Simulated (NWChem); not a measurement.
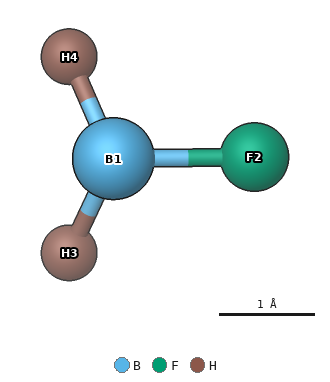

*The structure (ball-and-stick view, seen on its broad side; atoms are numbered from 1 in the order of the input).*

# BH$_{2}$F (charge −1): energy and gradient calculation

BH$_{2}$F, charge −1, multiplicity 2, computed with HF/def2-SVP, UHF (NWChem 7.3.0).

The geometry comes from this level: GFN2-xTB.

The input
```
start input
title "BFH2"
memory total 2200 mb
charge -1
geometry units bohr noautosym nocenter noautoz
   B   -0.16315895   0.57528932   0.19347016
   F    1.95002729  -0.88594140   1.38509366
   H   -2.15493029  -0.63054492   0.48412894
   H    0.36804306   0.94119699  -2.06267386
end
basis spherical bse
   * library def2-SVP
end
scf
   doublet
   uhf
   thresh 1e-08
   maxiter 80
   print low
end
task scf gradient
```

Command:
```bash
nwchem input.nw > input.out
```

The program's output
```
Northwest Computational Chemistry Package (NWChem) 7.3.0
             --------------------------------------------------------

           Job information
           ---------------

    nwchem branch   = 7.3.0
    use scalapack   = T
    input           = input.nw
    prefix          = input.
    data base       = ./input.db
    status          = startup
    nproc           =        1

           Memory information
           ------------------

    heap     =     72089596 doubles =      550.0 Mbytes
    stack    =     72089601 doubles =      550.0 Mbytes
    global   =    144179200 doubles =     1100.0 Mbytes (distinct from heap & stack)
    total    =    288358397 doubles =     2200.0 Mbytes
    verify   = yes
    hardfail = no

           Directory information
           ---------------------

  0 permanent = .
  0 scratch   = .

                                NWChem Input Module
                                -------------------

                                       BFH2
                                       ----

                             Geometry "geometry" -> ""
                             -------------------------

 Output coordinates in a.u. (scale by  1.000000000 to convert to a.u.)

  No.       Tag          Charge          X              Y              Z
 ---- ---------------- ---------- -------------- -------------- --------------
    1 B                    5.0000    -0.16315895     0.57528932     0.19347016
    2 F                    9.0000     1.95002729    -0.88594140     1.38509366
    3 H                    1.0000    -2.15493029    -0.63054492     0.48412894
    4 H                    1.0000     0.36804306     0.94119699    -2.06267386

      Atomic Mass
      -----------

      B                 11.009310
      F                 18.998400
      H                  1.007825

 Effective nuclear repulsion energy (a.u.)      24.6815915928

            Nuclear Dipole moment (a.u.)
            ----------------------------
        X                 Y               Z
 ---------------- ---------------- ----------------
    14.9475636300    -4.7863739300    11.8546488200

            XYZ format geometry
            -------------------
     4
 geometry
 B                    -0.08634000     0.30443002     0.10238001
 F                     1.03191008    -0.46882003     0.73296005
 H                    -1.14034008    -0.33367003     0.25619002
 H                     0.19476001     0.49806003    -1.09152008

 ==============================================================================
                                internuclear distances
 ------------------------------------------------------------------------------
       center one      |      center two      | atomic units |       a.u.
 ------------------------------------------------------------------------------
    2 F                |   1 B                |     2.83209  |     2.83209
    3 H                |   1 B                |     2.34642  |     2.34642
    4 H                |   1 B                |     2.34654  |     2.34654
 ------------------------------------------------------------------------------
                         number of included internuclear distances:          3
 ==============================================================================

 ==============================================================================
                                 internuclear angles
 ------------------------------------------------------------------------------
        center 1       |       center 2       |       center 3       |  degrees
 ------------------------------------------------------------------------------
    2 F                |   1 B                |   3 H                |   108.43
    2 F                |   1 B                |   4 H                |   108.43
    3 H                |   1 B                |   4 H                |   113.04
 ------------------------------------------------------------------------------
                            number of included internuclear angles:          3
 ==============================================================================

 Summary of "ao basis" -> "" (spherical)
 ------------------------------------------------------------------------------
       Tag                 Description            Shells   Functions and Types
 ---------------- ------------------------------  ------  ---------------------
 *                          def2-SVP                  on all atoms

                      Basis "ao basis" -> "ao basis" (spherical)
                      -----
  [basis functions not shown]

 Summary of "ao basis" -> "ao basis" (spherical)
 ------------------------------------------------------------------------------
       Tag                 Description            Shells   Functions and Types
 ---------------- ------------------------------  ------  ---------------------
 B                          def2-SVP                 6       14   3s2p1d
 F                          def2-SVP                 6       14   3s2p1d
 H                          def2-SVP                 3        5   2s1p

                                 NWChem SCF Module
                                 -----------------

                                       BFH2

  ao basis        = "ao basis"
  functions       =    38
  atoms           =     4
  alpha electrons =     9
  beta  electrons =     8
  charge          =  -1.00
  wavefunction    = UHF
  input vectors   = atomic
  output vectors  = ./input.movecs
  use symmetry    = F
  symmetry adapt  = F

 Forming initial guess at       0.0s

 Starting SCF solution at       0.0s

       Final UHF  results
       ------------------

         Total SCF energy =   -125.158483939617
      One electron energy =   -227.175800163598
      Two electron energy =     77.335724631201
 Nuclear repulsion energy =     24.681591592779

                       Sz =      0.5000
                 Sz(Sz+1) =      0.7500
                      S^2 =      0.7534

        Time for solution =      0.7s

                              NWChem Gradients Module
                              -----------------------

                         UHF ENERGY GRADIENTS

    atom               coordinates                        gradient
                 x          y          z           x          y          z
   1 B      -0.163159   0.575289   0.193470   -0.024995   0.029399  -0.006587
   2 F       1.950027  -0.885941   1.385094    0.018376  -0.017971   0.007112
   3 H      -2.154930  -0.630545   0.484129    0.003876  -0.005361  -0.000826
   4 H       0.368043   0.941197  -2.062674    0.002743  -0.006067   0.000301

 Task  times  cpu:        0.9s     wall:        0.9s
 Total times  cpu:        0.9s     wall:        0.9s
```

Results in brief

```csv
quantity,value
outcome,converged
total energy,−125.158484 hartree
basis functions,38
largest force,2.013 eV/Å
⟨S²⟩,0.753
hardware,"1 thread of Intel Xeon (Granite Rapids), 16 GiB of memory available, shared host"
wall time,1.5 s
peak memory,0.092 GiB
```
